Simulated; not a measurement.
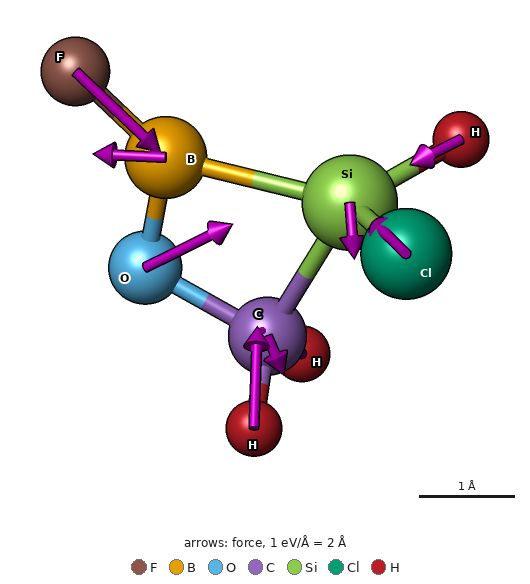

Starting geometry of CH$_{3}$BClFOSi with the computed forces as purple arrows. Style: ball-and-stick. Shown at a tilt.

The start comes from PBE-D4/def2-SVP.

Level of theory: RKS PBE0-D4/def2-TZVP. Set-up: force threshold 0.005 eV/Å; at most 150 steps.

**Is this structure relaxed? If not, where do the atoms go?**

It isn't relaxed: the largest force vector, on the F atom, is 0.63 eV/Å. The final displacements follow the starting forces only in part (cosine between the two patterns 0.64). An H atom moves most after the best rigid fit: 0.040 Å. By element the largest moves are H 0.040 Å, O 0.038 Å, Cl 0.037 Å, F 0.024 Å, Si 0.019 Å, C 0.011 Å. Some distances before and after: Cl–Si 2.086 → 2.053 Å, C–Si 1.934 → 1.908 Å, H–Si 1.503 → 1.484 Å, C–H 1.109 → 1.090 Å. After 8 accepted moves (9 points after the start) the energy has fallen by 0.98 kcal/mol. The largest force component goes from 0.58 to 0.0021 eV/Å. The line search rejected the trial step at point 8 of the run, counted from 0.

Run time: the PBE0-D4/def2-TZVP relaxation behind this (9 atoms in its input) took 45 s (wall time) on 4 threads of Arm Neoverse V1. Command: `dft run in.yaml --threads 4 --pin off --events-out ev --progress --plain --max-ram 10444MiB`. The host was shared, so the time is rough. The program was a development build.
